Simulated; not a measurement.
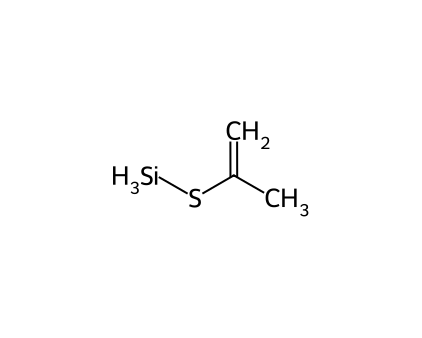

Structural formula above. The computed structure is the end point of a PBE-D4/def2-SVP optimisation. No frequency run is at hand to confirm it as a minimum.

Describe the 3D structure.

The molecule is C3H8SSi. As SMILES it reads `C=C(C)S[SiH3]`. It has no ring. Among its groups: alkene, Si–H bond. This geometry has C1 symmetry. Coordination: 2 C trigonal planar; 1 C tetrahedral; 1 S bent; 1 Si tetrahedral.

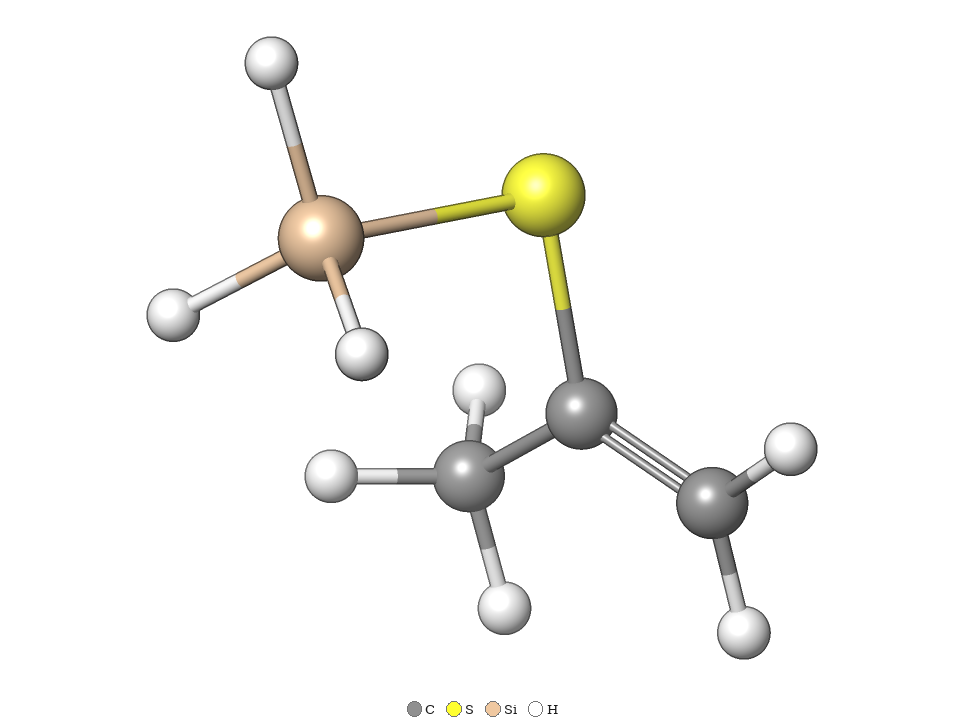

Time and hardware: the run behind this (13 atoms in its input) took 13 s of wall time on 4 threads of Arm Neoverse V1. The host was shared, and the program was a development build.
